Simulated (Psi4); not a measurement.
# C2H2BF (SMILES C#CBF): PBE/def2-TZVP (sweep point 4)

Aim: the vertical ionisation energy of C2H2BF at PBE/def2-TZVP (sweep point 4), from 2 runs. 

The calculation is run with Psi4 1.11.

4 further runs of the same task are left out: 4 set aside as unsound or not needed.

### 1 Starting point

C2H2BF has 6 atoms, charge 0, and is taken as a singlet. As SMILES, `C#CBF`. The coordinates come from a PBE0-D4/def2-TZVP relaxation.

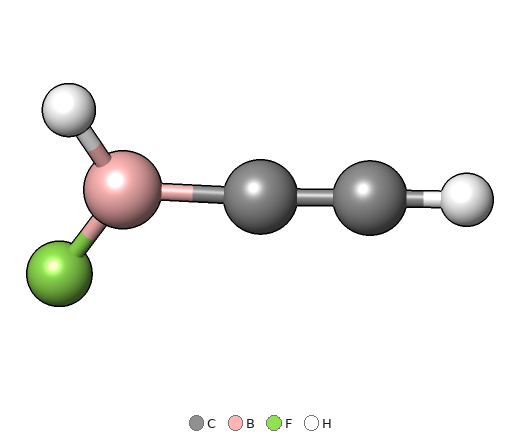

Viewed from a chosen angle; carbon grey, boron pink, fluorine green, hydrogen white.

### 2 A single-point energy at PBE/def2-TZVP (sweep point 4)

c2h2bf.py reads:

```python
import psi4

psi4.set_memory(1600000000)
psi4.set_num_threads(1)
psi4.core.set_output_file('psi4.out', False)

m = psi4.geometry("""
C     -0.021100     0.988400    -1.258500
C      0.000900     0.222400    -0.327200
B      0.026000    -0.684600     0.891800
F      0.064900    -1.994400     0.729000
H     -0.040400     1.658500    -2.087600
H      0.011700    -0.254300     2.006400
symmetry c1
""")

psi4.set_options({
    'basis': 'def2-TZVP',
    'puream': True,
    'scf_type': 'pk',
    'dft_radial_points': 50,
    'dft_spherical_points': 194,
})

result, w = psi4.energy('pbe', return_wfn=True)
print(f'total energy {result:.8f} hartree = {result * 27.211386:.5f} eV')
for k, v in sorted(psi4.core.scalar_variables().items()):
    print(f'{k:45s} {v:18.10f}')
```

Started as:

```sh
$ python c2h2bf.py
```

psi4.out:

```text
[...]
  Running in c1 symmetry.
[...]
  Nuclear repulsion =   82.590252321099513
[...]
  Multiplicity = 1
[...]
  Nalpha       = 14
  Nbeta        = 14
[...]
    Number of basis functions: 136
[...]
   @RKS iter   1:  -201.59747782898665   -4.25229e-01   5.91471e-03 ADIIS/DIIS
[...]
   @RKS iter   9:  -201.93206415444303   -1.92973e-07   7.72125e-07 DIIS
[...]
    Orbital Energies [Eh]
    ---------------------
    Doubly Occupied:
       1A    -24.275009     2A     -9.910727     3A     -9.889283
       4A     -6.571474     5A     -1.122153     6A     -0.697351
       7A     -0.538723     8A     -0.493754     9A     -0.442944
      10A     -0.420973    11A     -0.411865    12A     -0.309144
      13A     -0.285493    14A     -0.271225
[...]
  @RKS Final Energy:  -201.93206415444303
   => Energetics <=
    Nuclear Repulsion Energy =             82.5902523210995128
    One-Electron Energy =                -439.2959609111366035
    Two-Electron Energy =                 180.6022565544259351
    DFT Exchange-Correlation Energy =     -25.8286121188318702
    Empirical Dispersion Energy =           0.0000000000000000
    VV10 Nonlocal Energy =                  0.0000000000000000
    Total Energy =                       -201.9320641544430259
[...]
 Multipole Moments:
 ------------------------------------------------------------------------------------
     Multipole            Electronic (a.u.)      Nuclear  (a.u.)        Total (a.u.)
 ------------------------------------------------------------------------------------
 L = 1.  Multiply by 2.5417464519 to convert [e a0] to [Debye]
 Dipole X            :          0.0971178           -0.1124325           -0.0153147
 Dipole Y            :         -3.3165918            3.8390780            0.5224863
 Dipole Z            :          1.3110041           -1.6125021           -0.3014980
 Magnitude           :                                                    0.6034298
[...]
```

Standard output:

```text
total energy -201.93206415 hartree = -5494.85134 eV
CURRENT ENERGY                                   -201.9320641544
CURRENT REFERENCE ENERGY                         -201.9320641544
DD SOLVATION ENERGY                                 0.0000000000
DFT FUNCTIONAL TOTAL ENERGY                      -201.9320641544
DFT TOTAL ENERGY                                 -201.9320641544
DFT VV10 ENERGY                                     0.0000000000
DFT XC ENERGY                                     -25.8286121188
GRID ELECTRONS ALPHA                               13.9999876387
GRID ELECTRONS BETA                                13.9999876387
GRID ELECTRONS TOTAL                               27.9999752774
NUCLEAR REPULSION ENERGY                           82.5902523211
ONE-ELECTRON ENERGY                              -439.2959609111
PCM POLARIZATION ENERGY                             0.0000000000
PE ENERGY                                           0.0000000000
SCF ITERATION ENERGY                             -201.9320641544
SCF ITERATIONS                                      9.0000000000
SCF TOTAL ENERGY                                 -201.9320641544
TWO-ELECTRON ENERGY                               180.6022565544
XC GRID RADIAL POINTS                              50.0000000000
XC GRID SPHERICAL POINTS                          194.0000000000
XC GRID TOTAL POINTS                            57130.0000000000
```

Wall time 6.6 s (1 thread of AMD EPYC 9R45 (Zen 5), shared host); peak memory 0.94 GiB.

### 3 The doublet cation, same level

run.py reads:

```python
import psi4

psi4.set_memory(1600000000)
psi4.set_num_threads(1)
psi4.set_output_file('psi4.out', False)

molecule = psi4.geometry("""
1 2
C     -0.021100     0.988400    -1.258500
C      0.000900     0.222400    -0.327200
B      0.026000    -0.684600     0.891800
F      0.064900    -1.994400     0.729000
H     -0.040400     1.658500    -2.087600
H      0.011700    -0.254300     2.006400
symmetry c1
""")

psi4.set_options({
    'basis': 'def2-TZVP',
    'reference': 'uks',
    'puream': True,
    'scf_type': 'pk',
    'dft_radial_points': 50,
    'dft_spherical_points': 194,
    'maxiter': 150,
})

E = psi4.energy("pbe")
print('E =', round(E, 9))
```

Started as:

```sh
$ python run.py
```

psi4.out:

```text
[...]
  Running in c1 symmetry.
[...]
  Nuclear repulsion =   82.590252321099513
[...]
  Multiplicity = 2
[...]
  Nalpha       = 14
  Nbeta        = 13
[...]
    Number of basis functions: 136
[...]
   @UKS iter   1:  -201.15799783929720    1.42508e-02   5.64788e-03 ADIIS/DIIS
[...]
   @UKS iter  13:  -201.52785898037425   -2.89917e-08   4.38975e-07 DIIS
[...]
   @S^2 Observed:                7.529068022E-01
[...]
    Orbital Energies [Eh]
    ---------------------
    Alpha Occupied:
       1A    -24.516774     2A    -10.231335     3A    -10.209556
       4A     -6.837597     5A     -1.356728     6A     -1.016099
       7A     -0.809458     8A     -0.753601     9A     -0.702295
      10A     -0.672576    11A     -0.641020    12A     -0.588337
      13A     -0.571519    14A     -0.564802
    Alpha Virtual:
      15A     -0.360061    16A     -0.316919    17A     -0.208830
      18A     -0.158913    19A     -0.146144    20A     -0.128065
      21A     -0.100304    22A     -0.070617    23A     -0.061196
      24A     -0.030402    25A     -0.013819    26A      0.008727
[...]
  @UKS Final Energy:  -201.52785898037425
   => Energetics <=
    Nuclear Repulsion Energy =             82.5902523210995128
    One-Electron Energy =                -431.7364595174001352
    Two-Electron Energy =                 173.1232348927059661
    DFT Exchange-Correlation Energy =     -25.5048866767795914
    Empirical Dispersion Energy =           0.0000000000000000
    VV10 Nonlocal Energy =                  0.0000000000000000
    Total Energy =                       -201.5278589803742477
[...]
 Multipole Moments:
 ------------------------------------------------------------------------------------
     Multipole            Electronic (a.u.)      Nuclear  (a.u.)        Total (a.u.)
 ------------------------------------------------------------------------------------
 L = 1.  Multiply by 2.5417464519 to convert [e a0] to [Debye]
 Dipole X            :          0.0590539           -0.1124325           -0.0533786
 Dipole Y            :         -2.0183190            3.8390780            1.8207590
 Dipole Z            :          0.9489894           -1.6125021           -0.6635127
 Magnitude           :                                                    1.9386237
[...]
```

Standard output:

```text
E = -201.52785898
```

Run time: 10 s. Hardware: 1 thread of AMD EPYC 9R45 (Zen 5), shared host; peak memory 0.94 GiB.

### 4 What came out

Level: PBE/def2-TZVP (sweep point 4).

| quantity | value |
| --- | --- |
| singlet C2H2BF: total energy | -201.93206 Eh |
| singlet C2H2BF: dipole moment | 1.53 D |
| singlet C2H2BF: HOMO energy | -7.38 eV |
| singlet C2H2BF: LUMO energy | -2.85 eV |
| singlet C2H2BF: HOMO–LUMO gap | 4.53 eV |
| doublet cation: total energy | -201.52786 Eh |
| doublet cation: HOMO energy (highest over α and β) | -15.07 eV |
| doublet cation: LUMO energy (lowest over α and β) | -14.54 eV |
| doublet cation: ⟨S²⟩ | 0.753 |
| vertical ionisation energy (to the doublet cation) | 10.999 eV |

**Reading.** Removing an electron at fixed nuclei costs 11.00 eV (254 kcal/mol). The negative HOMO energy of the first species, 7.38 eV, lies 3.62 eV below that difference.
